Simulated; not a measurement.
# BaTiO3 (model cell, started as cubic perovskite with Ti in the octahedra): following an unstable mode, part 3 of 3

Which phase does BaTiO3 (model cell, started as cubic perovskite with Ti in the octahedra) fall into along its unstable mode, and how much energy does it gain?

DFT PBEsol, scalar-relativistic, plane waves, PAW; PAW set soft_1.

So far. Step 5 (Energy along the mode, all amplitudes (two of the runs …): The lowest of the steps tried is at 0.08 Å, 0.923 meV/atom below the parent; the bottom of the well need not coincide with a step. Step 7 (The new phase in its own primitive cell): The largest force component left is 0.25 meV/Å and the pressure is 0.000 GPa, within the tolerances set. The cell now holds 12.63 Å³/atom. The relaxed cell has a, b, c = 5.639, 5.652, 7.926 Å (conventional setting).

## Step 8: Modes of the new phase, k-mesh 6×6×4

A relaxed structure may still be a saddle point, so its zone-centre modes are computed. The response to a homogeneous field gives the Born charges and the dielectric tensor.

The input, input.yaml:

```yaml
crystal:
  lattice:
    - [2.8194166988, -2.8262086679, 0.0]
    - [2.8194166988, 2.8262086679, 0.0]
    - [0.0, 0.0, 7.9256852443]
  atoms:
    - { symbol: Ba, position: [0.0, 0.0, 0.0] }
    - { symbol: Ba, position: [0.0, 0.0, 0.5] }
    - { symbol: Ti, position: [0.5169727498, 0.4830272502, 0.25] }
    - { symbol: Ti, position: [0.4830272502, 0.5169727498, 0.75] }
    - { symbol: O, position: [0.5, 0.5, 0.0] }
    - { symbol: O, position: [0.5, 0.5, 0.5] }
    - { symbol: O, position: [0.4941110342, 0.0112624702, 0.25] }
    - { symbol: O, position: [0.5058889658, 0.9887375298, 0.75] }
    - { symbol: O, position: [0.9887375298, 0.5058889658, 0.25] }
    - { symbol: O, position: [0.0112624702, 0.4941110342, 0.75] }
kpoints:
  mp_grid: { grid: [6, 6, 4] }
hamiltonian:
  xc: pbesol
  pseudopotentials: { kind: paw, paw: { folder: soft_1 }, xc_functional: pbe }
scf:
  occupations: { method: fixed }
output:
  eigenvalues: true
phonons:
  method: dfpt
  dielectric: true
  rigid_motions: translations
```

On the command line:

```console
dft run input.yaml --threads 4 --pin off --max-ram 16384MiB --backend cpu --events-out ev --progress --plain --runs-dir out
```

Numbers of over 12 decimals in the logs are rounded to 6 here.

Log:

```text
[...]
Crystal: 10 atoms, lattice volume = 126.308 Å³
Basis set: ecut = 420 eV, 2455 PW (Γ), exchange–correlation on 54×54×108 points (8 copies of the dense FFT grid, shifted against one another)
Bands: 50, of which v1, the nominal top of the filled ones, is band 40 counted from 1 (39 counted from 0)
Symmetry: 8 space group operations
k-points: 76 of 144 (irreducible under 1 space group operation, time reversal used)
[...]
SCF iter   1: F=—  HF=-20056.132820 eV  |F-HF|=—  |Δ(HF+E_count)|=         —  Δρ=5.61e-2  dr2=4.02e0  ethr=3.10e-3  ⟨swp⟩=4.9  Hψ=12457  notcnv=0  defer=472
[...]
SCF iter  12: F=-20055.263493 eV  HF=-20055.263493 eV  |F-HF|=3.64e-12  |Δ(HF+E_count)|=  2.18e-11  Δρ=1.06e-7  dr2=7.66e-12  ethr=1.00e-12  ⟨swp⟩=13.0  Hψ=21825  notcnv=0
SCF 1 converged in 12 iterations: F = -20055.263493 eV  dr2 = 7.66e-12
[...]
NSCF: frozen V_eff on 2 k-points
DFPT response loops at Γ: preconditioner auto → Resta (q_TF=auto, 2.528 Å⁻¹)  ε∞=5.5 (no band partly filled); β = 1.00, the filter's whole step (`scf.mixing.beta` (0.50) is not read by the response loops at its default; to damp them type it under 1.00, their step now; it binds the ground state too); Broyden in place of MSR1
── the response to a field inside a basis, on 6×6×4 k-points: an SCF that follows is theirs, and a resumed run solves both again ──
Bands: 41, of which v1, the nominal top of the filled ones, is band 40 counted from 1 (39 counted from 0)
k-points: 24 of 144
[...]
Eigensolver: Dense (24 Hₖ)
SCF iter   1: F=—  HF=-20055.103338 eV  |F-HF|=—  |Δ(HF+E_count)|=         —  Δρ=5.50e-4  dr2=1.02e-4  ethr=1.00e-1
[...]
SCF iter   6: F=-20055.103427 eV  HF=-20055.103427 eV  |F-HF|=8.68e-9  |Δ(HF+E_count)|=  5.09e-10  Δρ=5.31e-6  dr2=3.32e-8  ethr=2.60e-10
SCF 1 converged in 6 iterations: F = -20055.103427 eV  dr2 = 3.32e-8
[...]
SCF converged after 12 iterations
Free energy (F): -20055.263493 eV
[...]
Internal energy: -20055.263493 eV  (E = F + TS)
E sigma→0 (E₀):  -20055.263493 eV
Fermi energy:    10.344593 eV
[...]
--- Band table (eV; the first three rows and the last of 76) ---
  k-point 0: bands = [... 36 lower, 9.4909, 10.0652, 10.1101, 10.2195, 12.2961, 12.3416, 12.5664, 12.7343, ... 6 higher]
  k-point 1: bands = [... 36 lower, 9.5672, 9.8192, 9.9202, 9.9891, 12.5899, 12.6301, 12.6620, 12.7081, ... 6 higher]
  k-point 2: bands = [... 36 lower, 9.6540, 9.6540, 9.7593, 9.7593, 12.6476, 12.6476, 13.3143, 13.3143, ... 6 higher]
  k-point 75: bands = [... 36 lower, 9.8402, 9.8402, 10.2256, 10.2256, 14.3877, 14.3877, 14.4395, 14.4395, ... 6 higher]
--- Phonons (Γ-DFPT): 12 representative perturbations + reference, on 76 of 144 k-points (Σ response iterations 39) ---
  k mesh reduced under 1 symmetry operation, with k and −k counted as one. Each operation leaves every solved perturbation unchanged. A smaller set is not considered because the run solves the response to a homogeneous field
  ASR residual: 1.713e-4 → 0.000e0 eV/Å²; symmetrization residual: 2.614e-5 eV/Å²
  ASR residual per site (eV/Å²): 4.28e-5 4.28e-5 1.71e-4 1.71e-4 1.07e-4 1.07e-4 1.17e-4 1.17e-4 1.17e-4 1.17e-4
  Γ frequencies (cm⁻¹): -139.01 0.00 0.00 0.00 105.18 105.93 139.63 155.68 159.80 164.67 170.47 174.48 179.97 222.73 227.07 258.40 275.66 276.42 278.40 285.25 321.92 322.03 332.11 438.62 469.85 469.87 471.43 487.71 518.32 666.29
  ε∞ (high-frequency dielectric tensor):
        6.297404     0.000000    -0.000000
        0.000000     6.012577     0.000000
       -0.000000     0.000000     6.458545
  softest optical mode at Γ: -139.01 cm⁻¹; the repairs (sum rule, projections) moved no ω² at Γ by more than (3.96 cm⁻¹)²
  Born effective charges Z* (e; rows j = field, columns β = displacement):
    site 0:
         2.81284    0.00000   -0.00000
         0.00000    2.78890    0.26625
        -0.00000    0.01570    2.76511
    site 1:
         2.81284    0.00000   -0.00000
         0.00000    2.78890   -0.26625
        -0.00000   -0.01570    2.76511
    site 2:
         6.78547    0.00000   -0.00000
         0.00000    6.22094    0.00000
        -0.00000    0.00000    7.09098
    site 3:
         6.78547    0.00000   -0.00000
         0.00000    6.22094    0.00000
        -0.00000    0.00000    7.09098
    site 4:
        -2.06195    0.00000    0.00000
         0.00000   -2.06995    0.33027
         0.00000    0.19643   -5.64579
    site 5:
        -2.06195    0.00000    0.00000
         0.00000   -2.06995   -0.33027
         0.00000   -0.19643   -5.64579
    site 6:
        -3.76818   -1.66186    0.00000
        -1.54077   -3.46994    0.00000
         0.00000    0.00000   -2.10515
    site 7:
        -3.76818   -1.66186    0.00000
        -1.54077   -3.46994    0.00000
         0.00000    0.00000   -2.10515
    site 8:
        -3.76818    1.66186    0.00000
         1.54077   -3.46994   -0.00000
         0.00000   -0.00000   -2.10515
    site 9:
        -3.76818    1.66186    0.00000
         1.54077   -3.46994   -0.00000
         0.00000   -0.00000   -2.10515
  Z* charge neutrality: 2.095e-2 e pre-enforcement
  solved inside a basis spanned on kpoints, on 6×6×4 k-points, its susceptibility summed on 12×12×6: ε∞ is read to err by 3.0e-2, Z* by 3.6e-2 e (field_mesh: kpoints solves on kpoints); Z* is corrected for what the basis lacks
  optical modes at Γ without the LO–TO term, one row a degenerate level:
      ω (cm⁻¹)  modes    IR ((D/Å)²/amu)
       -139.01      1           156.2179
        105.18      1             0.0000
        105.93      1             1.5209
        139.63      1            14.5257
        155.68      1            98.6693
        159.80      1             0.0000
        164.67      1            18.3593
[...]
optical modes at Γ + LO–TO along q̂ = [1.0000, 0.0000, 0.0000]:
      ω (cm⁻¹)  modes    IR ((D/Å)²/amu)
[...]
optical modes at Γ + LO–TO along q̂ = [0.0000, 1.0000, 0.0000]:
      ω (cm⁻¹)  modes    IR ((D/Å)²/amu)
[...]
optical modes at Γ + LO–TO along q̂ = [0.0000, 0.0000, 1.0000]:
      ω (cm⁻¹)  modes    IR ((D/Å)²/amu)
[...]
285.25      1             2.0667
        321.91      1             0.0002
        322.03      1             0.0000
        332.11      1             0.0000
        438.62      1             0.0000
        447.56      1             6.9998
        469.87      1            11.9483
        471.43      1             0.0000
        487.71      1            15.2169
        518.32      1             0.0000
        666.02      1           161.5723
        666.29      1             0.0823
```

Elapsed: 5.3 min, on 4 threads of Arm Neoverse V1, shared host; peak memory 2.4 GiB.

Numbers from this step:

| Property | Result |
| --- | --- |
| sum-rule residual before enforcement | 1.71e-4 eV/Å² |
| miss of the charge sum rule | 0.02095 e |
| estimated error of the dielectric tensor | 0.02993 |
| estimated error of the Born charges | 0.03562 e |
| point group | mmm |
| highest optical mode at the zone centre (no LO-TO term) | 666.3 cm⁻¹ |
| lowest optical zone-centre mode | -139.0 cm⁻¹ |
| mean high-frequency dielectric constant | 6.256 |
| largest Born charge (third of the trace) | 6.699 e |
| top of the zone-centre spectrum with the field | 687.7 cm⁻¹ |

Without the LO-TO term. Patterns of degenerate modes are one choice out of their space. Modes at Γ, with each element's share of the kinetic energy (negative means imaginary):

```csv
mode,frequency (cm⁻¹),symmetry,Ba %,Ti %,O %
1,-139.0,B1u,1,45,54
2,0.0,acoustic,59,21,21
3,0.0,acoustic,59,21,21
4,0.0,acoustic,59,21,21
5,105.2,Au,100,0,0
6,105.9,B1u,99,0,1
7,139.6,B2u,89,4,7
8,155.7,B3u,21,1,78
9,159.8,B1g,0,97,3
10,164.7,B2u,40,16,44
11,170.5,B1u,41,32,27
12,174.5,Ag,0,83,17
13,180.0,B3u,20,78,3
14,222.7,B2u,11,58,31
15,227.1,B1g,0,2,98
16,258.4,Ag,0,17,83
17,275.7,B3g,0,50,50
18,276.4,Au,0,0,100
19,278.4,B3u,0,0,100
20,285.2,B2u,0,1,99
21,321.9,B1u,0,0,100
22,322.0,B2g,0,0,100
23,332.1,Au,0,0,100
24,438.6,B1g,0,1,99
25,469.9,not assigned,0,2,98
26,469.9,not assigned,0,1,99
27,471.4,Ag,0,0,100
28,487.7,B2u,0,0,100
29,518.3,B3g,0,50,50
30,666.3,B2u,1,0,99
```

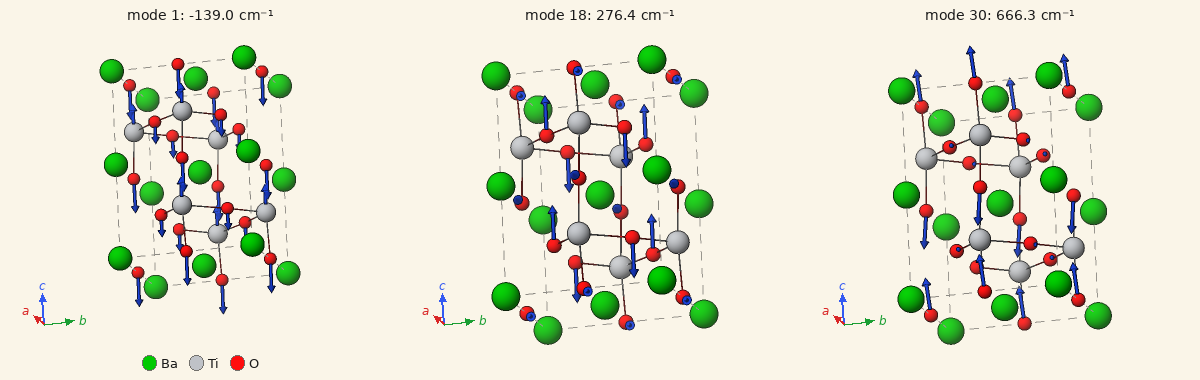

Displacement patterns of modes 1, 18 and 30 at Γ; arrows are exaggerated. Some periodic images of atoms are drawn too.

Optical modes at the zone centre, without and with the macroscopic field of the longitudinal modes; each column is sorted by frequency, so a row need not hold one and the same mode. Modes with and without the field, by row:

```csv
rank among optical modes,no field (cm⁻¹),"q along (1, 0, 0) (cm⁻¹)","q along (0, 1, 0) (cm⁻¹)","q along (0, 0, 1) (cm⁻¹)"
1,-139,-139,-139,104.3
2,105.2,105.2,105.2,105.2
3,105.9,105.9,105.9,139.6
4,139.6,139.6,147,155.7
5,155.7,159.8,155.7,159.8
6,159.8,164.7,159.8,164.7
7,164.7,170.5,170.5,166.9
8,170.5,172.5,174.5,174.5
9,174.5,174.5,177.9,180
10,180,222.7,180,222.7
11,222.7,227.1,227.1,227.1
12,227.1,258.4,258.4,258.4
13,258.4,275.7,275.7,275.7
14,275.7,276.4,276.4,276.4
15,276.4,278.2,278.4,278.4
16,278.4,285.2,284,285.2
17,285.2,321.9,321.9,321.9
18,321.9,322,322,322
19,322,332.1,332.1,332.1
20,332.1,438.6,438.6,438.6
21,438.6,442.9,448.2,447.6
22,469.9,469.9,469.9,469.9
23,469.9,471.4,469.9,471.4
24,471.4,487.7,471.4,487.7
25,487.7,518.3,518.3,518.3
26,518.3,666.3,663.6,666
27,666.3,687.7,682.3,666.3
```

Born charge (rows field, columns displacement) (e), principal values of the symmetric part by kind of site:

```csv
atom,atoms with these values,low,middle,high,mean
Ba1,2,2.64,2.81,2.92,2.79
Ti3,2,6.22,6.79,7.09,6.70
O5,2,-5.67,-2.06,-2.05,-3.26
O7,4,-5.23,-2.11,-2.01,-3.11
```

In full for O5:

```
-2.06  0.00  0.00
 0.00 -2.07  0.33
 0.00  0.20 -5.65
```

High-frequency dielectric tensor:

```
6.30 0.00 0.00
0.00 6.01 0.00
0.00 0.00 6.46
```

Transverse modes; imaginary modes are left out. Infrared lines, with heights relative to the strongest:

```csv
position (cm⁻¹),lines merged,relative intensity
105,1,0.0
106,1,1.5
140,1,15
156,1,100
160,1,0.0
165,1,19
170,1,3.6
174,1,0.0
180,1,47
223,1,87
227,1,0.0
258,1,0.0
276,2,0.0
278,1,0.3
285,1,2.1
322,2,0.0
332,1,0.0
439,1,0.0
470,2,20
471,1,0.0
488,1,15
518,1,0.0
666,1,0.1
```

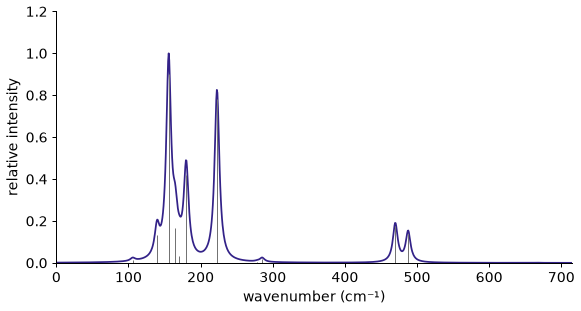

The infrared spectrum, broadened with Lorentzians of width 8 cm⁻¹; bars mark the lines.

Before it was imposed, the acoustic sum rule was missed by 1.7e-4 eV/Å² and the charge sum rule by 0.021 e. Small misses are needed for a sound result but don't prove that mesh and cutoff are converged. The lowest optical mode is imaginary, 139.0i cm⁻¹, so the energy falls along it.

## Step 9: What came out

```json
{"unstable mode of the parent": "q = (0, 0, -0.5), 150i cm⁻¹", "depth at the lowest point sampled": "0.923 meV/atom", "largest atomic shift at that point": "0.08 Å", "space group reached (within 0.01 Å)": "Cmcm", "energy gained over the parent (first relaxation, on the mesh of the frozen mode)": "1.92 meV/atom", "volume per atom, phase reached": "12.6 Å³", "gap on the k-mesh, phase reached": "1.95 eV", "lowest optical zone-centre mode, phase reached": "-139 cm⁻¹", "highest optical mode at the zone centre (no LO-TO term), phase reached": "666 cm⁻¹"}
```

Along this mode the structure falls into Cmcm, 1.92 meV/atom below the parent. At the parent's cell the well is 0.923 meV/atom deep on the steps tried, with its lowest point at a shift of 0.08 Å. Relaxing atoms and cell changes the gain by +0.99 meV/atom against the lowest step (energies at zero smearing). The new phase still has an imaginary mode at the zone centre of its cell, so it is a saddle point on the way to a lower structure. How so shallow a well moves with the k mesh was not tested. Of the 6 patterns followed to their end from this parent, this one ends 2.38 meV/atom above the lowest, R3m. Another end point lies within 1 meV/atom; how such a difference moves with mesh and cutoff was not tested. Each path keeps the symmetry of its pattern, so a lower phase may lie along a pattern not tried. Spin-orbit coupling is left out, which can matter for the heavy elements here. The PAW files were made for PBE and serve the other functionals too. The starting cell was built on a prototype and not taken from a measurement, so the phase need not exist.

[Logs are printed without paths, hosts, clocks, repeated set-up lines and the standing remarks that a program may print on its own settings, such as how far it seeks lower states.]

[Hosts, paths, dates, database ids (printed as entryN), source tags and the programs' standing remarks are cut or masked in the printed files.]
